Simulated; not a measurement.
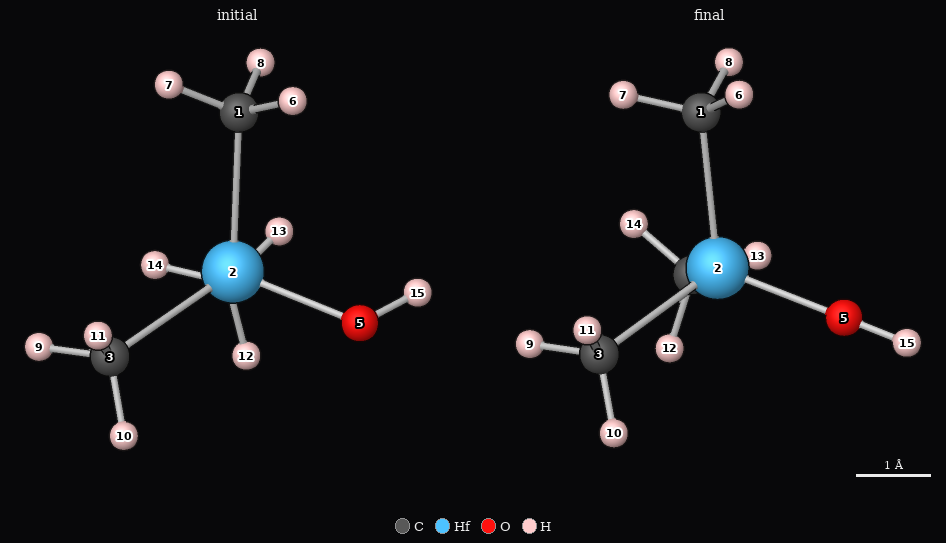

The structure of C₃H₁₀HfO before (left) and after (right) a relaxation, at one scale.

A ball-and-stick model, seen from a free direction.

The start comes from GFN2-xTB.

Level of theory: RKS PBE0-D4/def2-TZVP. (force threshold 0.005 eV/Å; at most 150 steps)

What changed between the two?

Over 25 accepted moves (31 points after the start) the energy falls by 0.193 eV. Largest force component: 0.38 eV/Å at the start, 0.0024 eV/Å at the end. The line search rejected the trial steps at points 8, 10, 16, 22, 24, 26 of the run, counted from 0. The forces were under the threshold at step 14 (counted from 0), but the run went on from there. An H atom moves most after the best rigid fit: 0.90 Å. Largest moves by element: H 0.90 Å, C 0.23 Å, O 0.18 Å, Hf 0.17 Å. Among the contacts that change: C–Hf 2.271 → 2.225 Å, Hf–O 1.926 → 1.912 Å, H–O 0.961 → 0.951 Å. Bond angles that change, for instance: Hf–O–H 119.3° → 179.6°, C–Hf–O 104.2° → 111.1°, C–Hf–C 112.9° → 107.9°. Among other motions, groups turn about C–Hf by about 30°. The run took 2.8 min on 4 threads of Arm Neoverse V1 (shared host).
